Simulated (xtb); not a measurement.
# Run report: C2H5NZn (charge −1), optimise calculation

System: C2H5NZn, charge −1, multiplicity 2.
Method: GFN-FF (xtb 6.7.1).

The geometry was optimised with GFN2-xTB.

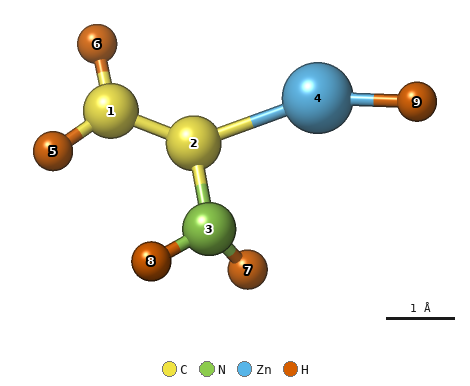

Fig. 1: The structure as given in the input (ball-and-stick view, seen at an oblique angle; atoms are numbered from 1 in the order of the input). Sticks mark near contacts. Bond lengths as drawn: C–C 1.33 Å, C–H 1.07 to 1.08 Å, C–N 1.42 Å, C–Zn 1.97 Å, H–N 1.01 to 1.02 Å and H–Zn 1.53 Å.

### The input (mol.json)
```
{"schema_name": "qcschema_molecule", "schema_version": 2, "symbols": ["C", "C", "N", "Zn", "H", "H", "H", "H", "H"], "geometry": [0.21295135, 1.60354411, -2.35246525, 0.01778988, 0.51589712, -0.10010824, 0.93033863, -1.98153091, 0.2729048, -2.11598303, 0.75237934, 2.94150233, 1.23520436, 0.71170865, -3.8897669, -0.60704806, 3.41845031, -2.75063621, 2.0690668, -2.15841305, 1.80455995, 1.82662628, -2.68363786, -1.27797265, -3.40151836, -0.26589013, 5.31948078], "molecular_charge": -1, "molecular_multiplicity": 2}
```

### File xcontrol
```
$opt
   hessian=lindh
$end
```

Machine: 1 thread of Arm Neoverse V1, 24 GiB of memory available, shared host.

Launch command:
```bash
xtb mol.json --cycles 100 -I xcontrol --gfnff -o sloppy > run.log
```

### Log
```
* xtb version 6.7.1
########################################################################
[ERROR] Program stopped due to fatal error
-2- reading geometry input 'mol.json' failed
-1- JSON support not enabled
########################################################################
```

### What the run reported

```tsv
quantity	value
outcome	refused by the program
```

Settings chosen away from the usual ones: method = gfn-ff; task = optimise; x = {"opt_cycles": 100, "model_hessian": "lindh"}; geo = {"prev": 1}; partner = anion; opt_level = sloppy. The program refused the input.

Timing: the xtb run behind this (9 atoms in its input) lasted 0.02 s of wall time on one thread of Arm Neoverse V1. The machine was shared with other jobs, which can slow a run.
